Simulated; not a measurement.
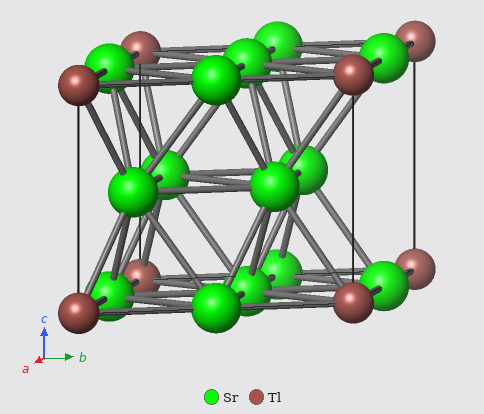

Shown here is a ball-and-stick view of the crystal, taken slightly off an axis. The edges of the conventional unit cell are marked.

Sr$_{7}$Tl, space group P-6m2 (No. 187), a = 8.310 Å, b = 8.310 Å, c = 6.618 Å, α = 90.00°, β = 90.00°, γ = 120.00°. The model was built from a structure type filled with these elements by a generator (whether the compound takes this form wasn't checked). Earlier steps of the study, as a rule a relaxation of our own, may have changed the cell and positions, so they can lie some per cent off the listed ones. A calculation with the program used it as input.

This one geometry was computed with an electronic-structure code (DFT, plane waves, PAW) at three levels of theory: LDA, PBE with spin-orbit coupling and PBE.

### Which level gives the highest pressure at this volume, and what does that say about its equilibrium volume?

Highest: PBE with spin-orbit coupling (-0.1 GPa) and PBE (0.0 GPa), which points to the largest equilibrium volume. Lowest, with the smallest volume: LDA (-1.6 GPa). Levels within 0.5 GPa of each other can't be told apart.

### How does the band gap change with the level of theory?

All levels give a metal.

### Collect the results in a table.

| level | cutoff (eV) | k-mesh of the run's cell | gap (eV) | pressure (GPa) |
| --- | --- | --- | --- | --- |
| LDA | 420 | 6×6×6 | metal | -1.6 |
| PBE with spin-orbit coupling | 420 | 6×6×6 | metal | -0.1 |
| PBE | 420 | 6×6×6 | metal | 0.0 |

Gaps are taken on the k-mesh, the band path or extra points of each run.

Wall-clock times with 8 atoms in the input: LDA single point, 47 s; PBE single point, 48 s; PBE single point with spin-orbit coupling, 2.3 min. They ran on 4 threads of AMD EPYC 9R45 (Zen 5). Launch command: `dft run input.yaml --threads 4 --pin off --max-ram 8192MiB --backend cpu --events-out ev --progress --plain --runs-dir out`. Each time covers all that its run computed. The hosts were shared with other jobs. The program was a development build.
